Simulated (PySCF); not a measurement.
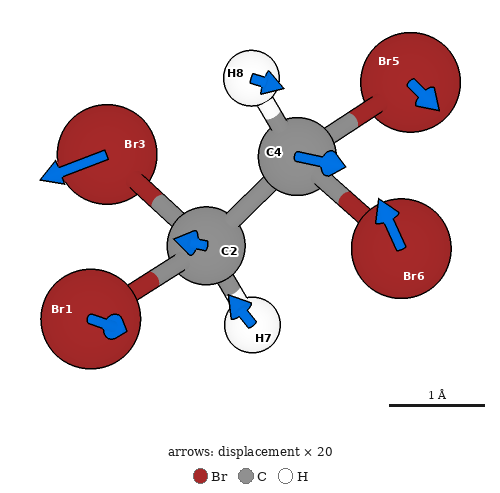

This is a relaxation of C₂H₂Br₄. The starting structure is drawn; blue arrows show the displacements, 20 times their true length. The two geometries are superimposed by the best rigid fit.

Style: ball-and-stick. Shown from a free direction.

The start comes from GFN2-xTB. Its atoms were then displaced at random by about 0.01 Å.

Computed with PBE0-D3(BJ)/def2-TZVP geometry optimisation, gas phase (PySCF). 

### What did the optimiser do to the structure, and how much energy did it gain?

Over 6 geometry steps the energy falls by 1.10 kcal/mol. The atom that moves furthest after the best rigid fit is Br3 (0.038 Å). By element the largest moves are Br 0.038 Å, C 0.035 Å, H 0.022 Å. Near-neighbour distances that change, for instance: Br3–Br5 3.343 → 3.394 Å, C4–Br6 1.980 → 1.934 Å, C2–C4 1.480 → 1.515 Å, Br1–C2 1.964 → 1.935 Å. Among the angles between lasting bonds that change: Br3–C2–C4 108.7° → 110.8°.

The PBE0-D3(BJ)/def2-TZVP geometry optimisation behind this (8 atoms in its input) needed 7.1 min on one thread of Arm Neoverse V1, with a peak memory of 1.8 GiB. The host was shared, so the time is rough.
